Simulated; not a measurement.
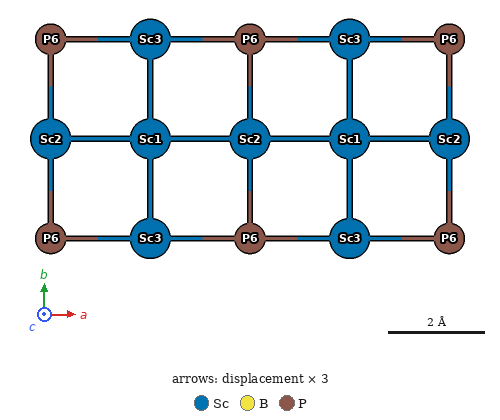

A relaxation of a crystal of Sc$_{3}$B$_{2}$P (a generated structure, set up in P4/mmm) (coarse preliminary run). The starting structure is drawn; orange arrows show the displacements (the part carried along by the change of the cell is left out), 3 times their true length.

A ball-and-stick model of the cell of the calculation, repeated 2 × 1 × 1 with one cell outlined, seen along the c axis.

All numbers below come from DFT PBE, scalar-relativistic, plane waves, PAW.

The input:
```yaml
crystal:
  lattice:
    - [4.16082631, 0.0, 0.0]
    - [0.0, 4.16082631, 0.0]
    - [0.0, 0.0, 6.06502185]
  atoms:
    - { symbol: Sc, position: [0.5, 0.5, 0.0] }
    - { symbol: Sc, position: [0.0, 0.5, 0.0] }
    - { symbol: Sc, position: [0.5, 0.0, 0.0] }
    - { symbol: B, position: [0.5, 0.5, 0.31681243] }
    - { symbol: B, position: [0.5, 0.5, 0.68318757] }
    - { symbol: P, position: [0.0, 0.0, 0.0] }
basis:
  ecutwfc: 420
kpoints:
  mp_grid: { grid: [4, 4, 4] }
hamiltonian:
  xc: pbe
scf:
  occupations: { method: gaussian, width: 0.1 }
  lower_state_search: "off"
output:
  forces: true
  stress: true
  eigenvalues: true
relax:
  adjacent_minimum: "off"
  f_tol: 0.04
  max_steps: 70
  cell: { stress_tol: 0.4 }
```

Command:
```bash
dft run input.yaml --threads 1 --pin off --max-ram 2560MiB --backend cpu --events-out ev --progress --plain --runs-dir out
```

What happened in the run?

Answer. The largest moves relative to the cell, 0.32 Å, are those of B4 and B5. B5 goes along −c. P and Sc stay in place. Cell: a = b 4.161 → 5.243 Å (+26.0 %), c 6.065 → 6.027 Å (−0.6 %). Volume +57.8 %. Among the contacts that change: Sc2–Sc3 2.942 → 3.708 Å, B4–B5 2.222 → 1.570 Å, Sc2–B4 2.832 → 3.441 Å, Sc1–Sc2 2.080 → 2.622 Å. New near contacts form, among them: B4–B5 (2.22 → 1.57 Å). The space group stays P4/mmm (No. 123). After 7 accepted moves (9 points after the start) the energy has fallen by 11.795 eV per cell of the calculation. The largest force component goes from 5.4 to 0.0053 eV/Å. The pressure goes from 50.78 to 0.26 GPa. At 2 points the geometry stayed and the basis and grid were re-selected for the new cell (energy shift of 0.214 eV per cell of the calculation at most each time).

Limits of the set-up: the k-point mesh may be coarse for a cell with partly filled bands.

The PBE cell relaxation behind this (6 atoms in its input) needed 1.9 min on one thread of Intel Xeon at 2.5 GHz (Skylake/Cascade Lake), with a peak memory of 0.46 GiB. The host was shared, and the program was a development build.
